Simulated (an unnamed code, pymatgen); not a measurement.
**Powder indexing, worked**

A single-phase powder gives the lines below with neutrons of λ = 1 Å. It contains Pb and Sb. Its calculated density is 9.68 g/cm³.

Simulated with pymatgen: kinematic powder neutron diffraction, constant wavelength, bound coherent scattering lengths of natural elements, Lorentz factor 1/(sin² θ cos θ), nuclear scattering alone; no thermal factor. Listed are lines of intensity 1 or more between 2° and 45°.

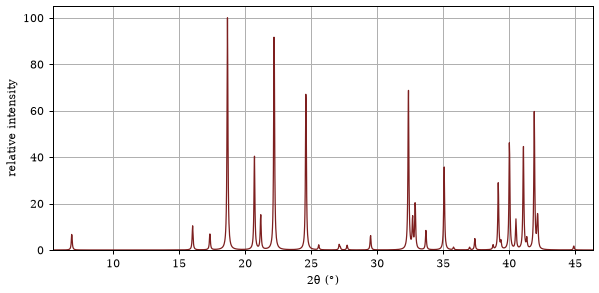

| 2θ (°) | I |
| --- | --- |
| 6.867 | 7.0 |
| 16.019 | 10.4 |
| 17.328 | 7.2 |
| 18.659 | 100.0 |
| 20.700 | 40.6 |
| 21.176 | 15.0 |
| 22.192 | 96.9 |
| 24.601 | 70.3 |
| 25.570 | 2.1 |
| 27.119 | 2.2 |
| 27.197 | 1.0 |
| 27.719 | 2.1 |
| 29.495 | 6.4 |
| 32.363 | 69.1 |
| 32.679 | 13.1 |
| 32.875 | 19.9 |
| 33.689 | 8.3 |
| 35.069 | 36.0 |
| 35.778 | 1.1 |
| 36.997 | 1.1 |
| 37.395 | 4.9 |
| 38.774 | 1.9 |
| 39.168 | 28.8 |
| 39.370 | 3.0 |
| 40.013 | 47.1 |
| 40.506 | 12.7 |
| 41.070 | 44.8 |
| 41.329 | 4.3 |
| 41.894 | 59.0 |
| 42.116 | 6.4 |
| 42.159 | 11.0 |
| 44.886 | 1.8 |

Q: What are the crystal system, the lattice parameters and the possible space groups?

A cell with tetragonal axes accounts for every line: 1/d² = (h² + k²)/a² + l²/c². Least squares over the listed lines gives 1/a² = 0.045386 and 1/c² = 0.003586 Å⁻².

| 2θ (°) | 1/d² obs | hkl | 1/d² calc |
| --- | --- | --- | --- |
| 6.867 | 0.01435 | 002 | 0.01435 |
| 16.019 | 0.07766 | 103 | 0.07766 |
| 17.328 | 0.09077 | 110 | 0.09077 |
| 18.659 | 0.10512 | 112 | 0.10512 |
| 20.700 | 0.12911 | 006 | 0.12911 |
| 21.176 | 0.13505 | 105 | 0.13504 |
| 22.192 | 0.14815 | 114 | 0.14815 |
| 24.601 | 0.18154 | 200 | 0.18154 |
| 25.570 | 0.19588 | 202 | 0.19589 |
| 27.119 | 0.21988 | 116 | 0.21988 |
| 27.197 | 0.22112 | 107 | 0.22112 |
| 27.719 | 0.22952 | 008 | 0.22952 |
| 29.495 | 0.25920 | 213 | 0.25921 |
| 32.363 | 0.31065 | 206 | 0.31065 |
| 32.679 | 0.31658 | 215 | 0.31659 |
| 32.875 | 0.32029 | 118 | 0.32030 |
| 33.689 | 0.33588 | 109 | 0.33588 |
| 35.069 | 0.36308 | 220 | 0.36309 |
| 35.778 | 0.37742 | 222 | 0.37743 |
| 36.997 | 0.40267 | 217 | 0.40266 |
| 37.395 | 0.41106 | 208 | 0.41107 |
| 38.774 | 0.44076 | 303 | 0.44075 |
| 39.168 | 0.44941 | 1 1 10 | 0.44940 |
| 39.370 | 0.45387 | 310 | 0.45386 |
| 40.013 | 0.46820 | 312 | 0.46820 |
| 40.506 | 0.47932 | 1 0 11 | 0.47933 |
| 41.070 | 0.49219 | 226 | 0.49219 |
| 41.329 | 0.49814 | 305 | 0.49813 |
| 41.894 | 0.51124 | 314 | 0.51124 |
| 42.116 | 0.51642 | 0 0 12 | 0.51643 |
| 42.159 | 0.51743 | 219 | 0.51742 |
| 44.886 | 0.58298 | 316 | 0.58297 |

Cell: a = 4.6940 Å, c = 16.6984 Å; volume 367.9 Å³.

All indices obey h+k+l=2n, so the lattice is body-centred (I). The space group sets no further condition on zones or rows. Absences alone leave I4, I-4, I4/m, I422, I4mm, I-4m2, I-42m and I4/mmm; intensities must choose among them.

The cell's mass is ρV/1.6605 = 2145 u, which 4 × SbPb2 (536.16 u each) matches.

Structure used (SbPb2, I4/mmm (no. 139)):

```
site  atom    x    y       z
  4c    Pb    0  1/2       0
  4e    Pb  1/2  1/2  0.3295
  4e    Sb  1/2  1/2  0.1428
```

The structure is made up (other elements in a known structure type) and was relaxed with DFT (PBEsol) in that symmetry; it need not be stable.

Run times and hardware (SbPb2), all on 4 threads of AMD EPYC 9B45 (Zen 5), shared host:

| program | run | level | atoms | k-mesh | cutoff | wall time |
| --- | --- | --- | --- | --- | --- | --- |
| pymatgen | neutron powder pattern | – | – | – | – | 0.86 s |
| unnamed code | cell relaxation | PBEsol | 6 | 8×8×8 | 420 eV | 11 s |

[Logs are printed without paths, hosts, clocks, repeated set-up lines and the standing remarks that a program may print on its own settings, such as how far it seeks lower states.]

[A formula made up here can match a known compound.]
